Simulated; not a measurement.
# Run report: AlHClF3, nudged elastic band

The run: nudged elastic band of AlHClF3. Method and program: RHF/def2-SVP.

It belongs to a series of runs on one base structure; here: band between the two ends.

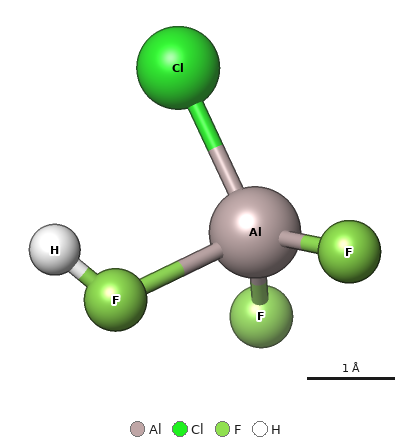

Figure 1. The starting structure (ball-and-stick view, seen at a tilt). Sticks mark near contacts.

Summary

| quantity | value |
| --- | --- |
| outcome | converged |
| highest image above the start | 0.766 eV |
| highest image above the end | 0.646 eV |
| hardware | 1 thread of Intel Xeon @ 2.60GHz (Ice Lake), 24 GiB of memory available, shared host |
| wall time | 43 s |
| peak memory | 0.17 GiB |

Notes

Whether the highest image is a saddle point, and of what order, was not checked.

The input
```yaml
crystal:
  periodic: [false, false, false]
  atoms:
    - { symbol: Al, position_ang: [0.007519, 0.000157, 0.180633] }
    - { symbol: Cl, position_ang: [-0.004086, 0.614723, 2.195308] }
    - { symbol: F, position_ang: [1.414968, 0.108626, -0.656641] }
    - { symbol: F, position_ang: [-1.409673, 0.0243, -0.646896] }
    - { symbol: F, position_ang: [0.065446, -1.932196, 0.654806] }
    - { symbol: H, position_ang: [0.071125, -2.11181, 1.55359] }
basis:
  gaussian: { orbitals: def2-SVP }
hamiltonian:
  xc: hf
neb:
  order_check: false
  images: 5
  f_tol: 0.05
  max_iterations: 60
  spring: 0.5
  final_atoms:
    - { symbol: Al, position_ang: [0.01860339, -0.43308231, -0.24017187] }
    - { symbol: Cl, position_ang: [0.01508323, -0.06326356, 2.28734576] }
    - { symbol: F, position_ang: [1.40728302, 0.33375749, -0.64961985] }
    - { symbol: F, position_ang: [-1.41519896, 0.25036836, -0.64166505] }
    - { symbol: F, position_ang: [0.06672935, -2.05710657, 0.03111083] }
    - { symbol: H, position_ang: [0.05279897, -1.32687341, 2.49380018] }
  initial_path:
    images:
      - { positions_ang: [[0.007519, 0.000157, 0.180633], [-0.004086, 0.614723, 2.195308], [1.414968, 0.108626, -0.656641], [-1.409673, 0.0243, -0.646896], [0.065446, -1.932196, 0.654806], [0.071125, -2.11181, 1.55359]] }
      - { positions_ang: [[0.00382435, 0.00058071, 0.12095819], [-0.00359777, 0.407792, 2.32407117], [1.42984481, 0.0767008, -0.71905967], [-1.42889749, 0.01450582, -0.71222353], [0.0741039, -1.91694481, 0.64440062], [0.07002119, -1.87883453, 1.62265322]] }
      - { positions_ang: [[0.0001297, 0.00100443, 0.06128338], [-0.00310954, 0.200861, 2.45283434], [1.44472162, 0.0447756, -0.78147834], [-1.44812197, 0.00471165, -0.77755106], [0.08276181, -1.90169361, 0.63399524], [0.06891739, -1.64585906, 1.69171644]] }
      - { positions_ang: [[-0.00356495, 0.00142814, 0.00160857], [-0.00262131, -0.00607001, 2.58159751], [1.45959843, 0.01285039, -0.84389701], [-1.46734646, -0.00508253, -0.84287859], [0.09141971, -1.88644242, 0.62358986], [0.06781358, -1.41288359, 1.76077966]] }
      - { positions_ang: [[0.0038245, -0.14340867, -0.07898491], [0.0032802, -0.02513452, 2.48351359], [1.44215996, 0.11981943, -0.77913796], [-1.44996396, 0.08006777, -0.77580741], [0.08318959, -1.94333047, 0.42609685], [0.06280871, -1.38421353, 2.00511983]] }
      - { positions_ang: [[0.01121394, -0.28824549, -0.15957839], [0.00918172, -0.04419904, 2.38542968], [1.42472149, 0.22678846, -0.7143789], [-1.43258146, 0.16521806, -0.70873623], [0.07495947, -2.00021852, 0.22860384], [0.05780384, -1.35554347, 2.24946]] }
      - { positions_ang: [[0.01860339, -0.43308231, -0.24017187], [0.01508323, -0.06326356, 2.28734576], [1.40728302, 0.33375749, -0.64961985], [-1.41519896, 0.25036836, -0.64166505], [0.06672935, -2.05710657, 0.03111083], [0.05279897, -1.32687341, 2.49380018]] }
```

Command:
```bash
dft run input.yaml --threads 1 --pin off --max-ram 2048MiB --backend cpu --events-out ev --progress --plain --runs-dir out
```

What the program printed
```
Engine: dft, x86_64-unknown-linux-gnu
Functional definition: HF
  exchange = exact_x
  correlation = 0
805 factors; integrals over basis functions are off by at most 3.4e-4 eV
mean field evaluation 1: about -27211.0436 eV, gradient 4.1e1 eV
mean field evaluation 2: about -27211.0788 eV, gradient 4.1e1 eV
mean field evaluation 4: about -27214.1072 eV, gradient 2.0e0 eV
mean field evaluation 8: about -27214.1293 eV, gradient 1.2e-4 eV
mean field -27214.12933991 eV, -1000.1008068422 hartree, gradient 3.5e-5 eV, S^2 0.000000; 0 other end points of the search recorded, 0 dependent functions left out
the calculation of the forces begins
reference -27214.12933991 eV, -1000.1008068422 hartree; 29, 29 occupied and 54, 54 virtual orbitals, 805 factors
809 factors; integrals over basis functions are off by at most 8.1e-4 eV
mean field evaluation 16: about -27213.9960 eV, gradient 4.4e-1 eV
mean field -27214.00947380 eV, -1000.0964018442 hartree, gradient 3.4e-5 eV, S^2 0.000000; 0 other end points of the search recorded, 0 dependent functions left out
[... from here on the field's lines of each further geometry are left out, up to the last ...]
NEB iter   1: max|band force component| = 3.965e0 eV/Å  barrier→ = 1.9197 eV  barrier← = 1.7998 eV  Δτ_max = 0.2000 Å  (241 SCF iters)
NEB iter   2: max|band force component| = 1.971e0 eV/Å  barrier→ = 0.9151 eV  barrier← = 0.7952 eV  Δτ_max = 0.1912 Å  (156 SCF iters)
NEB iter   3: max|band force component| = 5.703e0 eV/Å  barrier→ = 0.7739 eV  barrier← = 0.6540 eV  Δτ_max = 0.1005 Å  (158 SCF iters)
NEB iter   4: max|band force component| = 5.840e-1 eV/Å  barrier→ = 0.7596 eV  barrier← = 0.6397 eV  Δτ_max = 0.1908 Å  (163 SCF iters)
NEB iter   5: max|band force component| = 4.692e-1 eV/Å  barrier→ = 0.7609 eV  barrier← = 0.6410 eV  CI = image 3  Δτ_max = 0.1084 Å  (154 SCF iters)
NEB iter   6: max|band force component| = 1.126e-1 eV/Å  barrier→ = 0.7667 eV  barrier← = 0.6468 eV  CI = image 3  Δτ_max = 0.0076 Å  (163 SCF iters)
the calculation of the forces begins
reference -27213.95896877 eV, -1000.0945458183 hartree; 29, 29 occupied and 54, 54 virtual orbitals, 807 factors
807 factors; integrals over basis functions are off by at most 9.2e-4 eV
mean field -27213.36348760 eV, -1000.0726622890 hartree, gradient 6.4e-5 eV, S^2 0.000000; 1 other end points of the search recorded, 0 dependent functions left out
the calculation of the forces begins
reference -27213.36348760 eV, -1000.0726622890 hartree; 29, 29 occupied and 54, 54 virtual orbitals, 807 factors
NEB iter   7: max|band force component| = 3.129e-2 eV/Å  barrier→ = 0.7659 eV  barrier← = 0.6460 eV  CI = image 3  Δτ_max = 0.0000 Å  (362 SCF iters)
```

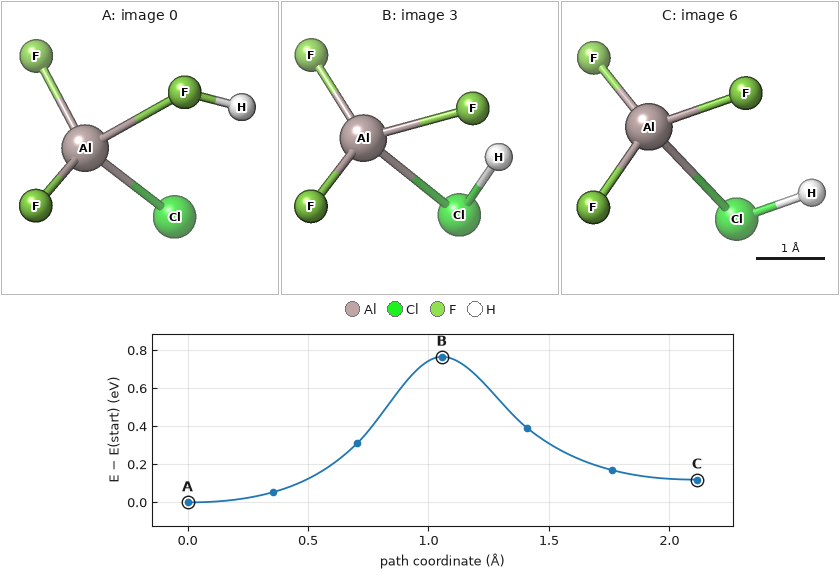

Figure 2. Images of the last band (counted from 0; ball-and-stick, seen at a tilt) above the energy along the path; the line is a cubic interpolation that uses the forces. The highest image is number 3, 0.766 eV above the start and 0.646 eV above the end (the climbing image); the end lies 0.120 eV above the start. The path is 2.11 Å long. The band converged in 7 iterations.

```
Total energy: -27213.36348760 eV, -1000.0726622890 hartree
Atom 0 at     0.014321    -0.289578    -0.012494 Å, force     0.005210    -0.006914     0.020877 eV/Å
Atom 1 at     0.014515     0.045413     2.279299 Å, force     0.001293     0.008481    -0.009989 eV/Å
Atom 2 at     1.429706     0.155908    -0.697696 Å, force     0.002452     0.008451    -0.000584 eV/Å
Atom 3 at    -1.427654     0.082348    -0.685851 Å, force    -0.004913     0.004233    -0.000542 eV/Å
Atom 4 at     0.062441    -1.929400     0.658140 Å, force    -0.001853    -0.022906    -0.006940 eV/Å
Atom 5 at     0.051969    -1.360890     1.739401 Å, force    -0.002190     0.008655    -0.002821 eV/Å
Dipole moment:     0.005984    -0.188939     0.394989 e Å
this run last wrote the band of iteration 7 to [file]
```

The last band as extended XYZ (Å, eV, eV/Å)
```
6
Properties=species:S:1:pos:R:3:forces:R:3 image=0 energy=-27214.12934
Al    0.0075    0.0002    0.1806   -0.0013   0.0039  -0.0229
Cl   -0.0041    0.6147    2.1953   -0.0002   0.0038   0.0055
F     1.4150    0.1086   -0.6566    0.0042  -0.0027   0.0100
F    -1.4097    0.0243   -0.6469   -0.0037  -0.0015   0.0097
F     0.0654   -1.9322    0.6548    0.0005  -0.0038  -0.0001
H     0.0711   -2.1118    1.5536    0.0005   0.0003  -0.0023
6
Properties=species:S:1:pos:R:3:forces:R:3 image=1 energy=-27214.07615
Al    0.0087   -0.0564    0.1360   -0.0055   0.1034   0.0557
Cl    0.0021    0.3965    2.2182   -0.0052   0.2070  -0.0288
F     1.4175    0.1242   -0.6822   -0.0022  -0.0229   0.0130
F    -1.4136    0.0421   -0.6731    0.0046  -0.0221   0.0127
F     0.0646   -1.9474    0.6812    0.0021  -0.0101  -0.0299
H     0.0660   -1.8552    1.6008    0.0062  -0.2554  -0.0228
6
Properties=species:S:1:pos:R:3:forces:R:3 image=2 energy=-27213.81758
Al    0.0109   -0.1566    0.0752   -0.0117   0.5014   0.3244
Cl    0.0082    0.1971    2.2459   -0.0158   0.6024  -0.1398
F     1.4236    0.1396   -0.6962   -0.0162  -0.0949  -0.0055
F    -1.4213    0.0623   -0.6858    0.0198  -0.0964  -0.0074
F     0.0645   -1.9418    0.7198    0.0045  -0.0702   0.2565
H     0.0593   -1.5968    1.6219    0.0195  -0.8423  -0.4282
6
Properties=species:S:1:pos:R:3:forces:R:3 image=3 energy=-27213.36349
Al    0.0143   -0.2896   -0.0125    0.0052  -0.0069   0.0209
Cl    0.0145    0.0454    2.2793    0.0013   0.0085  -0.0100
F     1.4297    0.1559   -0.6977    0.0025   0.0085  -0.0006
F    -1.4277    0.0823   -0.6859   -0.0049   0.0042  -0.0005
F     0.0624   -1.9294    0.6581   -0.0019  -0.0229  -0.0069
H     0.0520   -1.3609    1.7394   -0.0022   0.0087  -0.0028
6
Properties=species:S:1:pos:R:3:forces:R:3 image=4 energy=-27213.73684
Al    0.0168   -0.3752   -0.1033    0.0105  -0.3059  -0.2833
Cl    0.0144   -0.0262    2.3177    0.0059  -0.0862   0.0553
F     1.4285    0.2207   -0.6747   -0.0047   0.1029   0.0186
F    -1.4286    0.1449   -0.6642   -0.0031   0.1002   0.0170
F     0.0630   -1.9681    0.4450   -0.0006  -0.1044  -0.5354
H     0.0512   -1.2923    1.9604   -0.0080   0.2934   0.7278
6
Properties=species:S:1:pos:R:3:forces:R:3 image=5 energy=-27213.95897
Al    0.0171   -0.4125   -0.1810    0.0148  -0.0739  -0.0871
Cl    0.0120   -0.0430    2.3106    0.0013   0.0134  -0.0075
F     1.4167    0.2883   -0.6616   -0.0069   0.0372  -0.0021
F    -1.4214    0.2108   -0.6524   -0.0013   0.0305  -0.0038
F     0.0670   -2.0154    0.2412   -0.0080  -0.0160  -0.1643
H     0.0539   -1.3243    2.2239    0.0001   0.0088   0.2647
6
Properties=species:S:1:pos:R:3:forces:R:3 image=6 energy=-27214.00947
Al    0.0186   -0.4331   -0.2402   -0.0010  -0.0022  -0.0104
Cl    0.0151   -0.0633    2.2873    0.0003  -0.0094   0.0018
F     1.4073    0.3338   -0.6496    0.0076   0.0089   0.0000
F    -1.4152    0.2504   -0.6417   -0.0083   0.0099  -0.0001
F     0.0667   -2.0571    0.0311    0.0018  -0.0151   0.0095
H     0.0528   -1.3269    2.4938   -0.0003   0.0079  -0.0009
```
